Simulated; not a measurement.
## Ligand exchange: NaBr + CCl3F → NaF + CBrCl3

Species: NaBr, singlet; CCl3F (trichlorofluoromethane) `FC(Cl)(Cl)Cl`, singlet; NaF, singlet; CBrCl3 (bromotrichloromethane) `ClC(Cl)(Cl)Br`, singlet. The partners trade Br for F: Na–Br and C–F bonds give way to Na–F and C–Br.

Shapes, held fixed at every level: PBE0-D4/def2-TZVP. Programs: an electronic-structure code. The zero-point and thermal change to 298 K, harmonic and unscaled (PBE0-D4/def2-TZVP), is -3.5 kJ/mol.

| level | kind | ΔH(298 K) (kJ/mol) | less CCSD(T)/def2-TZVPP | core time (sum over the molecules) |
| --- | --- | --- | --- | --- |
| PBE-D4/def2-TZVPP | GGA | +101.5 | -8.8 | 18 s |
| r2SCAN-D4/def2-TZVPP | meta-GGA | +121.9 | +11.6 | 42 s |
| BHLYP-D4/def2-TZVPP | global hybrid | +126.1 | +15.8 | 26 s |
| PBE0-D4/def2-TZVPP | global hybrid | +118.0 | +7.7 | 25 s |
| r2SCAN0-D4/def2-TZVPP | global hybrid | +130.1 | +19.8 | 45 s |
| wB97X-V/def2-TZVPP | range-separated hybrid | +119.1 | +8.8 | 56 s |
| CCSD/def2-SVP | coupled cluster or CI | +142.5 | +32.2 | – |
| CCSD(T)/def2-TZVPP | coupled cluster or CI | +110.3 | 0.0 | 3.6 min |

The highest level, CCSD(T)/def2-TZVPP, gives ΔH(298 K) = +110.3 kJ/mol; the levels span +101.5 to +142.5. The column of differences is taken from that level and isn't an error. No measured value is set beside it here. Relativity is left out for Br. Outer-core shells of Br, Na are correlated, in sets that cover them unevenly. Core time is wall time times threads, on shared x86 and Arm servers, and rough.

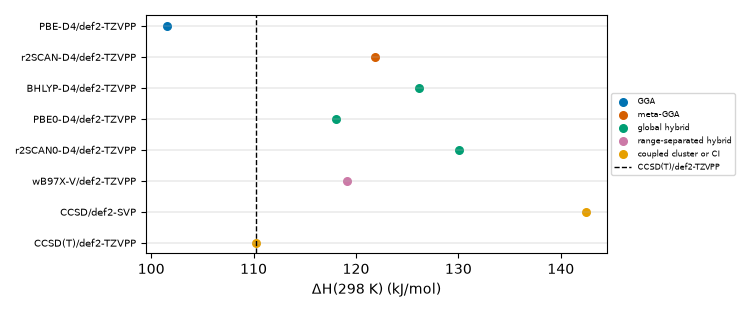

The values of the table, level by level.

Time and hardware: 36 timed runs behind this (inputs of 2 to 5 atoms) needed 0.15 to 61 s of wall time each (median 2.2 s), on 2 to 4 threads of AMD EPYC 7R13 or Arm Neoverse V1 (where recorded). For example: CCSD(T)/def2-SVP single point (4 runs), 0.15 to 2.3 s each; PBE0-D4/def2-TZVP vibrational analysis (4 runs), 3.3 to 61 s each. The times give a sense of scale, and aren't a controlled comparison. Some hosts were shared, and the program was a development build.
